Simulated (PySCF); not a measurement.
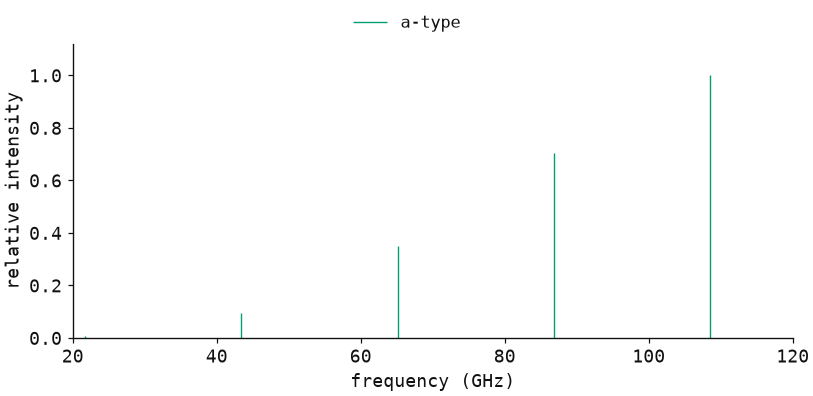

CH₆Si, SMILES C[SiH3]. Simulated rotational absorption lines between 20 and 120 GHz at 12 K: rigid rotor with the equilibrium constants and dipole of one optimised conformer (PBE0-D3(BJ)/def2-SVP, PySCF 2.14.0), commonest isotopes; no centrifugal distortion, hyperfine structure, internal rotation or nuclear-spin weights; lines within 1 MHz of each other are summed. Lines of different type are drawn apart.

Q: What are the rotational constants, and what kind of rotor is it?

A: Rotational constants A, B, C = 55.44, 10.85, 10.85 GHz; Ray's κ = −1.00, a prolate symmetric top.

Q: Which dipole components drive the lines?

A:
|μa|, |μb|, |μc| = 0.80, 0.00, 0.00 D; a-type lines carry 100 % of the intensity in this range.

Caveats: coarse grid, loose stop and no frequency check, small forces are noise and the end may be a saddle.

The PBE0-D3(BJ)/def2-SVP geometry optimisation behind this (8 atoms in its input) took 9.4 s of wall time on one thread of Intel Xeon Platinum 8375C, with a peak memory of 0.28 GiB. The host was shared with other jobs, which can slow a run.
